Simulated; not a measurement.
```sh
dft run in.yaml --threads 2 --pin off --events-out ev --progress --plain --max-ram 22528MiB --backend cuda --devices 0, --max-vram 18GiB
```

```yaml
crystal:
  periodic: [false, false, false]
  atoms:
    - {symbol: C, position_ang: [-0.276078, 1.892237, -0.720680]}
    - {symbol: O, position_ang: [0.526109, 1.070822, 0.096660]}
    - {symbol: Si, position_ang: [0.126972, -0.393424, 0.686994]}
    - {symbol: C, position_ang: [0.043725, -1.725274, -0.582330]}
    - {symbol: O, position_ang: [1.242804, -0.810799, 1.793311]}
    - {symbol: Cl, position_ang: [-1.730457, -0.201153, 1.580206]}
    - {symbol: H, position_ang: [-1.252007, 2.076754, -0.261529]}
    - {symbol: H, position_ang: [-0.429659, 1.442680, -1.707576]}
    - {symbol: H, position_ang: [0.238256, 2.845222, -0.851391]}
    - {symbol: H, position_ang: [-0.240394, -2.673852, -0.122973]}
    - {symbol: H, position_ang: [-0.694672, -1.484723, -1.350017]}
    - {symbol: H, position_ang: [1.017933, -1.848130, -1.060964]}
    - {symbol: H, position_ang: [1.427469, -0.190353, 2.500298]}
basis:
  gaussian: {orbitals: def2-TZVPP}
hamiltonian: {xc: pbe, dispersion: d4}
output: {forces: true, orbitals: {seedname: orbitals}}
```

What structure does this define?

It has 13 atoms: 2 carbon, 7 hydrogen, 1 chlorine, 2 oxygen and 1 silicon (C₂H₇ClO₂Si). As SMILES it reads `CO[Si@@](C)(O)Cl`. It has no ring. Among its groups: Si–O bond. This geometry has C1 symmetry. Coordination: 2 C tetrahedral; 2 O bent; 1 Si tetrahedral.

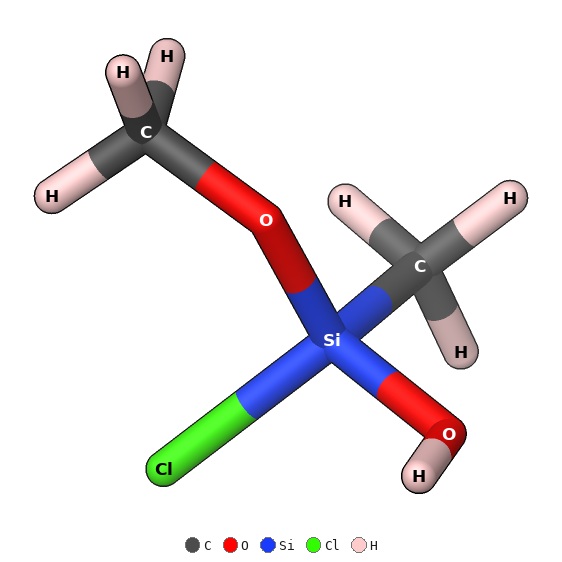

Time and hardware: the PBE-D4/def2-TZVPP single point behind this (13 atoms in its input) took 4.6 s of wall time on one NVIDIA H100 GPU, with 2 threads of AMD EPYC 7R13. The host and GPU were shared, and the program was a development build.
